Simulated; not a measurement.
Run report: Sn₂₃O₄₈ (charge −4), single-point calculation (part 1 of 2)

- system: Sn₂₃O₄₈ (defect cell, 71 atoms in the cell, total charge −4)
- method: DFT, HSE06, PAW, plane waves (unnamed code)

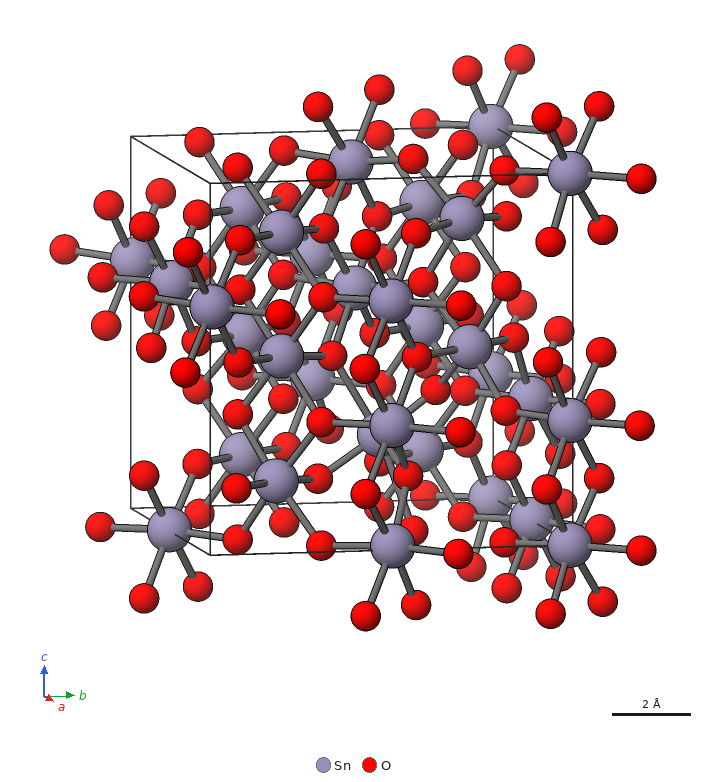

The input geometry (ball-and-stick view of the cell of the calculation, seen slightly off an axis; bonded neighbours outside the cell are drawn too). An atom can appear more than once, as a periodic image.

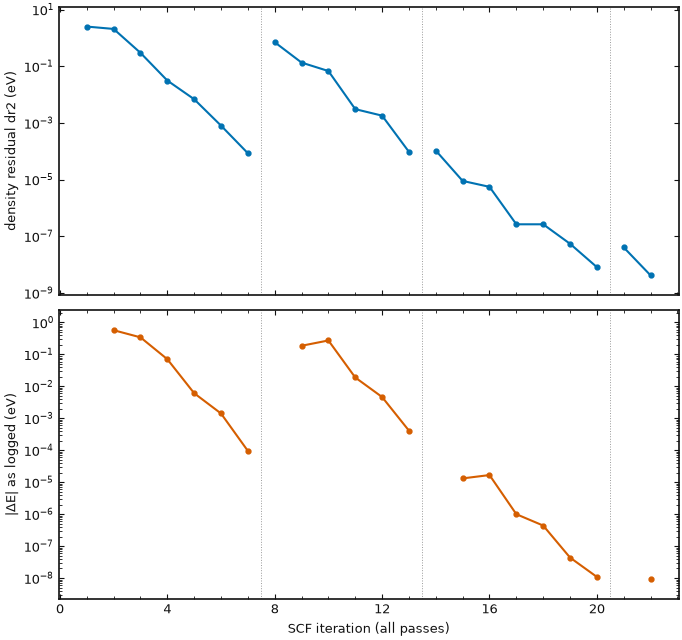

Convergence of the self-consistent field: density residual dr2 and size of the energy change against the SCF iteration. The run starts with a semilocal functional; after that each stretch between dotted lines is one SCF of the hybrid functional between two exact rebuilds of the exchange operator by the outer loop. Early passes are stopped at a loose threshold. The passes take 7, 6, 7 and 2 iterations.

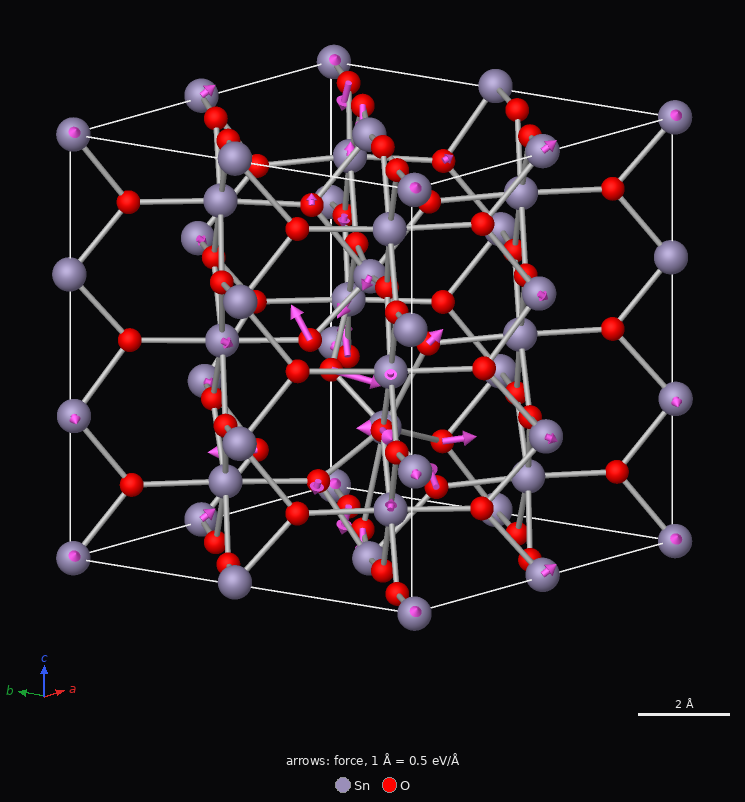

Forces on the atoms as pink arrows (ball-and-stick view of the cell of the calculation, seen at an oblique angle); the smallest are left out. The largest act on O34 (0.62 eV/Å); O57 (0.56 eV/Å); O37 (0.52 eV/Å); O54 (0.48 eV/Å), among others. Atoms are counted from 1 in the order of the input and aren't labelled in the picture. 

These pictures come from the run below.

Input
```yaml
crystal:
  lattice:
    - [9.538092, 0.000000, 0.000000]
    - [0.000000, 9.538092, 0.000000]
    - [0.000000, 0.000000, 9.636303]
  atoms:
    - { symbol: Sn, position: [0.001573, 0.992561, 0.999868] }
    - { symbol: Sn, position: [0.003269, 0.992154, 0.335219] }
    - { symbol: Sn, position: [0.002076, 0.004733, 0.667925] }
    - { symbol: Sn, position: [0.985625, 0.506800, 0.009163] }
    - { symbol: Sn, position: [0.997661, 0.502337, 0.334702] }
    - { symbol: Sn, position: [0.997484, 0.500256, 0.669899] }
    - { symbol: Sn, position: [0.499439, 0.997270, 0.005522] }
    - { symbol: Sn, position: [0.506037, 0.992550, 0.331657] }
    - { symbol: Sn, position: [0.495501, 0.004425, 0.669157] }
    - { symbol: Sn, position: [0.492281, 0.499768, 0.979861] }
    - { symbol: Sn, position: [0.505577, 0.506723, 0.642458] }
    - { symbol: Sn, position: [0.248396, 0.251385, 0.169075] }
    - { symbol: Sn, position: [0.255035, 0.256147, 0.492824] }
    - { symbol: Sn, position: [0.247046, 0.252999, 0.830889] }
    - { symbol: Sn, position: [0.259723, 0.744135, 0.169283] }
    - { symbol: Sn, position: [0.251033, 0.746889, 0.502757] }
    - { symbol: Sn, position: [0.247208, 0.748873, 0.833336] }
    - { symbol: Sn, position: [0.755903, 0.235773, 0.162760] }
    - { symbol: Sn, position: [0.747123, 0.252117, 0.496848] }
    - { symbol: Sn, position: [0.749455, 0.251654, 0.830385] }
    - { symbol: Sn, position: [0.617350, 0.550756, 0.260702] }
    - { symbol: Sn, position: [0.763434, 0.767887, 0.509804] }
    - { symbol: Sn, position: [0.745378, 0.749981, 0.853208] }
    - { symbol: O, position: [0.150060, 0.156475, 0.999548] }
    - { symbol: O, position: [0.143693, 0.153079, 0.334527] }
    - { symbol: O, position: [0.153242, 0.160348, 0.662751] }
    - { symbol: O, position: [0.150152, 0.651738, 0.004418] }
    - { symbol: O, position: [0.147277, 0.657890, 0.331465] }
    - { symbol: O, position: [0.138501, 0.662290, 0.670576] }
    - { symbol: O, position: [0.653402, 0.151701, 0.994149] }
    - { symbol: O, position: [0.654025, 0.151965, 0.330973] }
    - { symbol: O, position: [0.647976, 0.160110, 0.665485] }
    - { symbol: O, position: [0.647045, 0.637313, 0.003700] }
    - { symbol: O, position: [0.616377, 0.705968, 0.376814] }
    - { symbol: O, position: [0.655896, 0.662520, 0.672762] }
    - { symbol: O, position: [0.344810, 0.347525, 0.995957] }
    - { symbol: O, position: [0.341894, 0.345957, 0.328286] }
    - { symbol: O, position: [0.354513, 0.342885, 0.663176] }
    - { symbol: O, position: [0.348291, 0.839858, 0.998134] }
    - { symbol: O, position: [0.345691, 0.846555, 0.336507] }
    - { symbol: O, position: [0.348915, 0.846522, 0.669377] }
    - { symbol: O, position: [0.850054, 0.339478, 0.997619] }
    - { symbol: O, position: [0.848584, 0.340284, 0.329558] }
    - { symbol: O, position: [0.847893, 0.345858, 0.665278] }
    - { symbol: O, position: [0.861484, 0.842389, 0.994115] }
    - { symbol: O, position: [0.862540, 0.845630, 0.348158] }
    - { symbol: O, position: [0.854595, 0.849230, 0.682083] }
    - { symbol: O, position: [0.095709, 0.408207, 0.165509] }
    - { symbol: O, position: [0.094352, 0.406118, 0.501711] }
    - { symbol: O, position: [0.095824, 0.408130, 0.837064] }
    - { symbol: O, position: [0.109881, 0.904450, 0.165846] }
    - { symbol: O, position: [0.107653, 0.908321, 0.507364] }
    - { symbol: O, position: [0.111195, 0.914669, 0.831346] }
    - { symbol: O, position: [0.599758, 0.385061, 0.144790] }
    - { symbol: O, position: [0.614797, 0.420863, 0.476130] }
    - { symbol: O, position: [0.594312, 0.402499, 0.816861] }
    - { symbol: O, position: [0.593766, 0.906930, 0.165310] }
    - { symbol: O, position: [0.607768, 0.923440, 0.510383] }
    - { symbol: O, position: [0.594618, 0.906553, 0.835380] }
    - { symbol: O, position: [0.396903, 0.097290, 0.166678] }
    - { symbol: O, position: [0.401102, 0.093928, 0.496992] }
    - { symbol: O, position: [0.400017, 0.097705, 0.837222] }
    - { symbol: O, position: [0.419421, 0.593700, 0.162557] }
    - { symbol: O, position: [0.381897, 0.589249, 0.502561] }
    - { symbol: O, position: [0.393514, 0.593081, 0.818479] }
    - { symbol: O, position: [0.909430, 0.092632, 0.165888] }
    - { symbol: O, position: [0.902365, 0.099756, 0.503415] }
    - { symbol: O, position: [0.907286, 0.103147, 0.832852] }
    - { symbol: O, position: [0.870345, 0.574284, 0.181619] }
    - { symbol: O, position: [0.896797, 0.592968, 0.503529] }
    - { symbol: O, position: [0.895777, 0.590811, 0.836690] }
  symmetry: { detect: false }
kpoints:
  mp_grid: { grid: [1, 1, 1], shift: [0.25, 0.25, 0.25] }
hamiltonian:
  xc: hse06
total_charge: -4
scf:
  occupations: { method: fermi_dirac, width: 0.01 }
output:
  forces: true
  eigenvalues: true
  populations: true
  charged_corrections: { epsilon: 12 }
  eigenstates: { kpoints: [[0.25, 0.25, 0.25]], e_range: [-6.0, 6.0], localisation: true }
```

Command:
```bash
dft run in.yaml --threads 4 --pin off --max-ram 42750MiB --runs-dir r --events-out ev --progress --plain --backend cuda --devices 0, --max-vram 37GiB
```

The program's output
```
Pseudopotentials: kind: paw
Functional definition: HSE06
  parameter a = 0.25
  parameter omega = 0.11/bohr
  exchange = pbe_x - a*pbe_x_sr(omega) + a*exact_x_sr(omega)
  correlation = pbe_c
Crystal: 71 atoms, lattice volume = 876.665 Å³
Basis set: ecut = 420 eV, 17113 PW (Γ), exchange–correlation on 128×128×144 points (8 copies of the dense FFT grid, shifted against one another)
Bands: 378, of which v1, the nominal top of the filled ones, is band 307 counted from 1 (306 counted from 0)
Symmetry: 1 space group operations
k-points: 1
Non-local potential: Sn, projectors of the file, l = 0: 2, l = 1: 2, l = 2: 2, l = 3: 2
Non-local potential: O, projectors of the file, l = 0: 2, l = 1: 2, l = 2: 1
PAW form: soft (Blöchl's): semilocal exchange-correlation on the pseudo side does not see the compensation charge
PAW frozen core: Sn, regenerated for the run's functional, and the local potential with it (the file was generated under x = pbe(κ = 0.804, μ = 0.2195149727645171), c = pbe(β = 0.06672455060314922))
PAW frozen core: O, regenerated for the run's functional, and the local potential with it (the file was generated under x = pbe(κ = 0.804, μ = 0.2195149727645171), c = pbe(β = 0.06672455060314922))
PAW one-centre angular grid: Sn, 590 points (default); XC on 64 Gauss nodes
PAW one-centre angular grid: O, 110 points (default); XC on 96 Gauss nodes
Initial density: superposition of atomic densities (neutral atoms scaled as one to the charged cell's electrons: chi_scale 0, normalization atom), corrected by the library's trained network
Initial wavefunctions: pseudopotential atomic-orbital guess
Functional: x = pbe(κ = 0.804, μ = 0.2195149727645171), c = pbe(β = 0.06672455060314922), warm-up for x = pbe(κ = 0.804, μ = 0.2195149727645171) + 0.25 (exact − pbe) at short range (hse, ω = 0.20786987370883472 Å⁻¹), c = pbe(β = 0.06672455060314922); HSE06 as pw.x's `hse` composes it (authors' and Libxc's form: `xc: wpbeh`)
SCF iter   1: F=—  HF=-165741.782295 eV  |F-HF|=—  |Δ(HF+E_count)|=         —  Δρ=1.50e-2  dr2=2.52e0  ethr=1.77e-3  ⟨swp⟩=11.0  Hψ=1863  notcnv=0
preconditioner: auto → none  [insulator: Δε(μ)=2.237 eV  Ē_g=19.124 eV  σ=0.010 eV  W_gap=1.00  n_scr=250 (ndim 8)  ℏωp=31.1 eV  f_vac=0.035  D(μ)=0.00/eV (n_scr^D=0)]
SCF iter   2: F=—  HF=-165741.208750 eV  |F-HF|=—  |Δ(HF+E_count)|=   5.74e-1  Δρ=1.35e-2  dr2=2.08e0  ethr=4.10e-4  ⟨swp⟩=9.0  Hψ=1213  notcnv=0  defer=1
SCF iter   3: F=—  HF=-165740.865648 eV  |F-HF|=—  |Δ(HF+E_count)|=   3.43e-1  Δρ=4.75e-3  dr2=2.98e-1  ethr=3.38e-4  ⟨swp⟩=5.0  Hψ=996  notcnv=0
SCF iter   4: F=—  HF=-165740.794658 eV  |F-HF|=—  |Δ(HF+E_count)|=   7.10e-2  Δρ=1.53e-3  dr2=3.14e-2  ethr=4.85e-5  ⟨swp⟩=6.0  Hψ=863  notcnv=0  defer=4
SCF iter   5: F=—  HF=-165740.788536 eV  |F-HF|=—  |Δ(HF+E_count)|=   6.12e-3  Δρ=8.79e-4  dr2=6.88e-3  ethr=5.11e-6  ⟨swp⟩=12.0  Hψ=1153  notcnv=0  defer=11
SCF iter   6: F=—  HF=-165740.787116 eV  |F-HF|=—  |Δ(HF+E_count)|=   1.42e-3  Δρ=2.73e-4  dr2=8.05e-4  ethr=1.12e-6  ⟨swp⟩=7.0  Hψ=998  notcnv=0  defer=12
SCF iter   7: F=-165740.786977 eV  HF=-165740.787021 eV  |F-HF|=4.40e-5  |Δ(HF+E_count)|=   9.58e-5  Δρ=9.81e-5  dr2=8.53e-5  ethr=1.31e-7  ⟨swp⟩=6.0  Hψ=788  notcnv=0  defer=10
SCF 1 stopped early in 7 iterations: F = -165740.786977 eV  dr2 = 8.53e-5
  greatest PAW one-centre occupation: 0.996 electrons in one spin orbital (limit 2), on the Sn atom at site 19 (counted from 0), in its partial waves of l = 2
Initial density: handed on by an earlier stage of this run
Initial wavefunctions: those handed on with the density
Functional: x = pbe(κ = 0.804, μ = 0.2195149727645171) + 0.25 (exact − pbe) at short range (hse, ω = 0.20786987370883472 Å⁻¹), c = pbe(β = 0.06672455060314922); HSE06 as pw.x's `hse` composes it (authors' and Libxc's form: `xc: wpbeh`)
Exchange kernel: α = 0.2500, screened, ω = 0.2079 Å⁻¹, Wigner–Seitz truncation, v(0) = 883.5903 eV·Å³, q-mesh 1×1×1, nearest image of the exchange supercell L = 9.54 Å, pair-density grid 48×48×48, without the augmentation charges, whose exchange is taken in its separable form (sized by the pseudopotential files, 64×64×72 at the most)
Frozen-core exchange: fock
SCF iter   1: F=—  HF=-165827.006941 eV  |F-HF|=—  |Δ(HF+E_count)|=         —  Δρ=1.05e-2  dr2=7.07e-1  ethr=1.39e-7  ⟨swp⟩=20.0  Hψ=2416  notcnv=4
preconditioner: auto → none  [insulator: Δε(μ)=3.534 eV  Ē_g=21.984 eV  σ=0.010 eV  W_gap=1.00  n_scr=250 (ndim 8)  ℏωp=31.1 eV  f_vac=0.028  D(μ)=0.00/eV (n_scr^D=0)]
SCF iter   2: F=—  HF=-165826.820268 eV  |F-HF|=—  |Δ(HF+E_count)|=   1.87e-1  Δρ=5.72e-3  dr2=1.35e-1  ethr=1.39e-7  ⟨swp⟩=6.0  Hψ=1767  notcnv=0
SCF iter   3: F=—  HF=-165827.094741 eV  |F-HF|=—  |Δ(HF+E_count)|=   2.74e-1  Δρ=2.89e-3  dr2=6.80e-2  ethr=1.39e-7  ⟨swp⟩=7.0  Hψ=1698  notcnv=0
SCF iter   4: F=—  HF=-165827.075710 eV  |F-HF|=—  |Δ(HF+E_count)|=   1.90e-2  Δρ=4.79e-4  dr2=3.07e-3  ethr=1.39e-7  ⟨swp⟩=5.0  Hψ=1530  notcnv=0
SCF iter   5: F=—  HF=-165827.080356 eV  |F-HF|=—  |Δ(HF+E_count)|=   4.65e-3  Δρ=4.50e-4  dr2=1.81e-3  ethr=1.39e-7  ⟨swp⟩=8.0  Hψ=1317  notcnv=0
iter 6 solved again at ethr=1.18e-8 eV; its pass at ethr=1.39e-7 eV (dr2=7.25e-5 eV) is discarded
SCF iter   6: F=-165827.079890 eV  HF=-165827.079944 eV  |F-HF|=5.38e-5  |Δ(HF+E_count)|=   4.12e-4  Δρ=1.03e-4  dr2=9.54e-5  ethr=1.18e-8  ⟨swp⟩=3.0  Hψ=1584  notcnv=0
SCF 2 stopped early in 6 iterations: F = -165827.079890 eV  dr2 = 9.54e-5
  Residual-converged pass: ⟨swp⟩=4.0  Hψ=1136  notcnv=0  max |occ|·‖R‖ = 3.2e-6 eV (tolerance 6.7e-6 eV)  dr2=9.76e-5  dr2_onsite=6.39e-6  max |Δocc| = 0.0e0
hybrid outer 1: dexx = +3.151e-1 eV, tail = 1.17e-3 eV
```

The HSE06 single point behind this (71 atoms in its input) took 30 s on one NVIDIA H100 GPU, with 4 threads of AMD EPYC 7R13. The host was shared, and the unnamed code was a development build.
